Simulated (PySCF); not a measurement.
## Electronic structure of C₃H₈OSSi in real space

```xyz
14

O    -1.1475   -2.4907    0.1837
S    -0.5464   -1.3871    0.9497
C    -1.3375    0.0503    0.0515
C    -0.4955    1.3028    0.1880
Si    1.2993    0.7743   -0.1820
C     0.9798   -1.0909   -0.0853
H    -2.3436    0.1758    0.4550
H    -1.4179   -0.2989   -0.9744
H    -0.5937    1.6998    1.1993
H    -0.8647    2.0742   -0.4874
H     1.7405    1.1701   -1.5209
H     2.2296    1.2191    0.8575
H     0.7308   -1.5427   -1.0411
H     1.7962   -1.6635    0.3497
```

Geometry: GFN2-xTB, coordinate held.

Method: BHandHLYP/pcSseg-1, SCF density, gas phase, non-relativistic (PySCF).

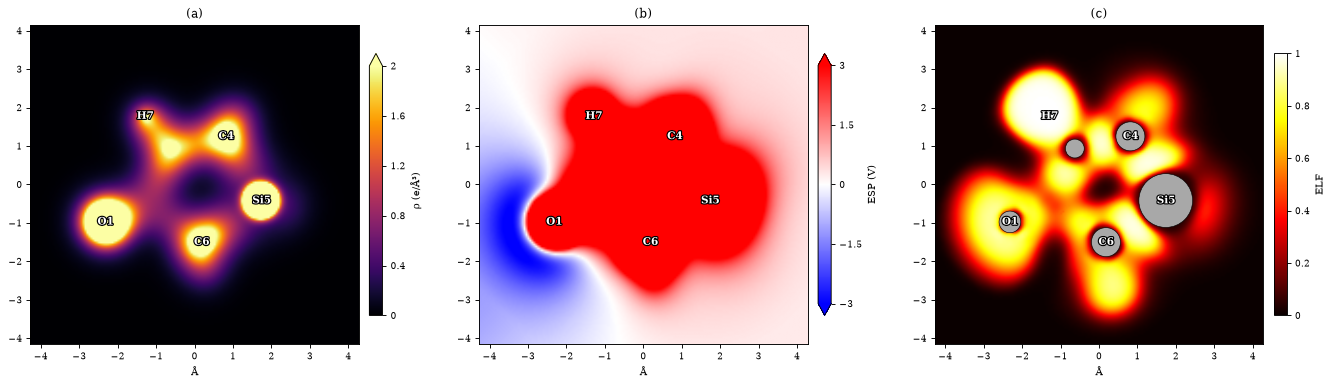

Figure 1. (a) total electron density; (b) electrostatic potential; (c) ELF on the plane of atoms C4, Si5 and C6. Grey discs cover the atomic cores in the ELF map.

### Describe what can be read from this map.

The plane passes through O, C, Si and H nuclei. C–Si (1.89 Å): the density is about 0.94 e/Å³ at the midpoint; the ELF peaks at about 0.95 between the atoms: a covalent bond. The ELF also peaks beside O1, away from the bonds: lone-pair regions. In this plane, outside the dense part of the molecule, the potential is most negative (−3.1 V) near O1.

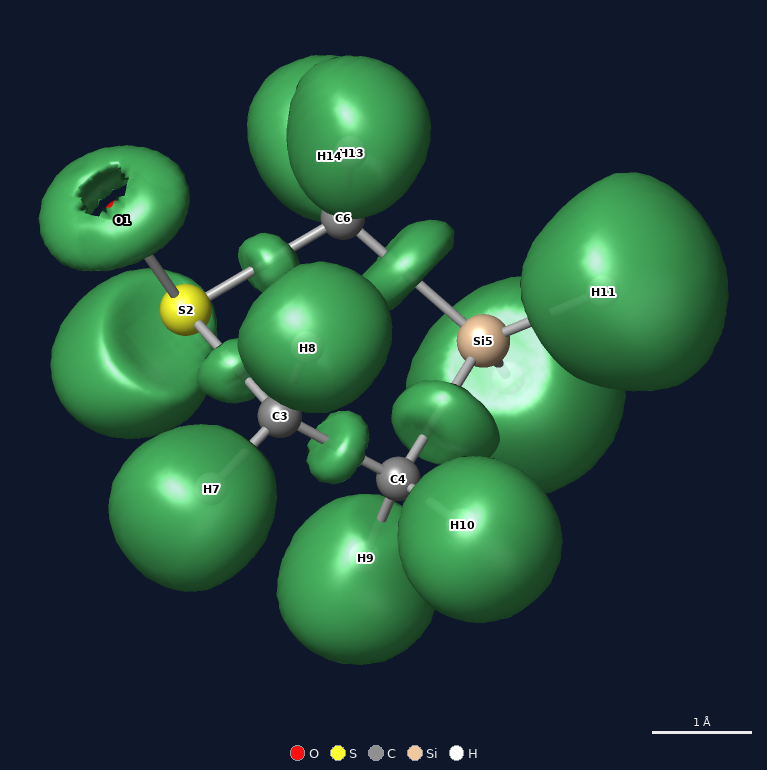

Figure 2. Isosurface of the ELF at 0.85 (green), seen at a tilt. Only the valence region is drawn (cores and ρ < 0.01 e/Å³ removed).

### Where are the electrons localised?

The ELF exceeds this value in one region between bonded C–C atoms (shared pairs), two regions between bonded C–S atoms (shared pairs), two regions between bonded C–Si atoms (shared pairs), eight regions around hydrogen nuclei, one ring or bowl of non-bonding electrons around O and one lobe on S, pointing away from the bonds (lone pairs).


S–O (1.47 Å): the ELF peaks at about 0.80 between the atoms, as expected for a polar covalent bond. C–C (1.52 Å): the ELF peaks at about 0.95 between the atoms; a shared electron pair.

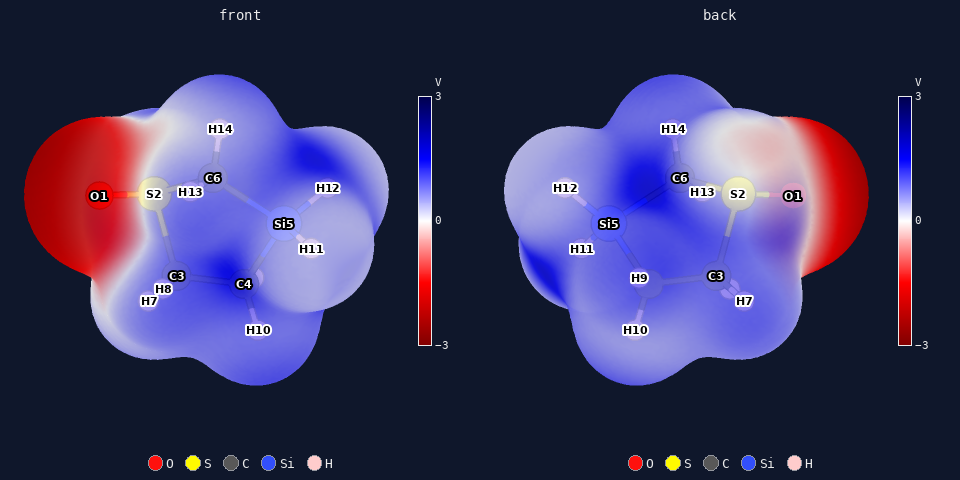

Figure 3. The electrostatic potential painted on the density surface at 0.002 e/bohr³, seen from the front and from behind; the colour scale runs from red (negative) to blue (positive).

### Where is the surface potential most negative and most positive?

The most negative region (about −2.4 V) lies over O1, the most positive (about +1.7 V) over Si5. O1 is a likely acceptor of a hydrogen bond.

### How polar is the molecule by this calculation?

Its dipole moment is 4.12 D.

Cost: the BHandHLYP/pcSseg-1 NMR shielding run behind this (14 atoms in its input) needed 28 s (wall time) on one thread of Intel Xeon Platinum 8259CL, with a peak memory of 0.72 GiB. The host was shared with other jobs.
